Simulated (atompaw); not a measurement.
## Pseudopotential generation for Cl

- system: chlorine (Cl, Z = 17), core [Ne], reference valence 3s2 3p5, valence charge 7.
- method: PAW (atompaw) potential, PBE, scalar-relativistic, made with atompaw 4.2.0.5

Outcome:

- outcome: ended with an error
- hardware: 1 CPU thread, shared host
- wall time: 1.4 s

Diagnosis:

The generator stopped with the message “atompaw: The overlap operator has at least one negative eigenvalue!”. In words: the overlap operator built from these waves and projectors is not positive definite.

Input:
```
Cl 17
GGA-PBE scalarrelativistic loggrid 1500 logderivrange -4 5 226
3 3 0 0 0 0
3 1 5
0 0 0
c
c
v
c
v
2
1.15 0.95 0.85 0.75
y
2.2
n
y
0.8
n
y
-0.1
y
1.25
n
custom rrkj gramschmidtortho sinc
bessel
1.15
1.15
1.15
1.15
1.15
0.95
```

The lines that ask for output files, and the closing END, are left off the end of the input.

Command:
```bash
atompaw < Cl.input > Cl.log
```

The program's output:
```
 Completed calculations for Cl (AE)

 Exchange-correlation type: GGA, Perdew-Burke-Ernzerhof

 Radial integration grid is logarithmic
 r0 =   4.7245608E-04 h =   8.0317534E-03   n =      1500 rmax =   8.0000000E+01

 Scalar relativistic calculation

 AEatom converged in  30 iterations
   nz     =  17.00
   delta  =       4.600840740859E-17

 All Electron Orbital energies:
  n  l      occupancy      energy
  1  0      2.0000000E+00 -2.0221738E+02
  2  0      2.0000000E+00 -1.8572892E+01
  3  0      2.0000000E+00 -1.5208346E+00
  2  1      6.0000000E+00 -1.4084503E+01
  3  1      5.0000000E+00 -6.3173377E-01

 Total energy
   Total                    :     -922.86664882936452

 ---
 Completed calculations for Cl (SC)

 Exchange-correlation type: GGA, Perdew-Burke-Ernzerhof

 Radial integration grid is logarithmic
 r0 =   4.7245608E-04 h =   8.0317534E-03   n =      1500 rmax =   8.0000000E+01

 Scalar relativistic calculation

 SCatom converged in   1 iterations
   nz     =  17.00
   delta  =       3.841433747573E-17

 Valence Electron Orbital energies:
  n  l      occupancy      energy
   3  0      2.0000000E+00 -1.5208346E+00
   3  1      5.0000000E+00 -6.3173377E-01

 Total energy
   Total                    :     -922.86664883139144
   Valence                  :      -79.19778849909132

 PAW parameters:
       lmax =            2
         rc =    1.1512593861106477
        irc =          972
   rc_shape =   0.95699497955822810
    rc_vloc =   0.85516535052431086
    rc_core =   0.75198097530287167
   Vloc: truncated form - Vps(r)=A.sin(qr)/r for r<rc
   Projector type: RRKJ pseudization + Gram-Schmidt ortho.
   Sinc^2 compensation charge shape zeroed at   9.5699E-01

 Number of basis functions     6
 No.   n  nodes  l      Energy         Cp coeff         Occ
  1    3    2    0   -0.1520835E+01  0.1000000E+01  0.2000000E+01
  2  999    3    0    0.2200000E+01  0.1295808E-01  0.0000000E+00
  3    3    1    1   -0.6317338E+00  0.1000000E+01  0.5000000E+01
  4  999    2    1    0.8000000E+00  0.2227187E-02  0.0000000E+00
  5  999    0    2   -0.1000000E+00  0.1000000E+01  0.0000000E+00
  6  999    1    2    0.1250000E+01  0.5415042E-01  0.0000000E+00

 Eigenvalues of overlap operator (in the basis of projectors):
    1       -3.42446679E+00
    2        1.66434399E+00
    3        3.41637282E+00
    4        5.05911941E+00
    5        9.54832421E+00
    6        1.65942845E+01

The overlap operator has at least one negative eigenvalue!
It might be not positive definite...
Program is stopping.
This probably means that your projectors are too similar
or that your PAW basis is incomplete.
Advice: try to change your input parameters (f.i. : reference energies).
```

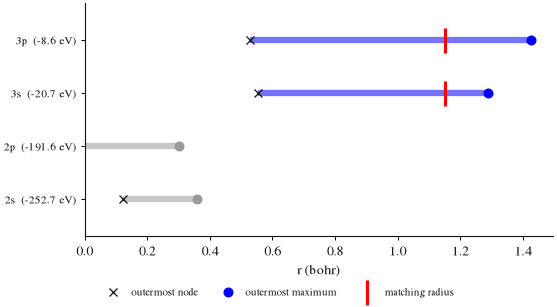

Outer shells of the all-electron reference atom: each bar runs from the outermost node (or the nucleus) to the outermost maximum of u(r); the tick is the radius chosen for the pseudo-wave. Shells without a tick have no pseudo-wave of their own. Levels, nodes and maxima are from ld1.x, scalar-relativistic.

- Radii against the shells: 3s: 1.15 bohr, between node and maximum; 3p: 1.15 bohr, between node and maximum.
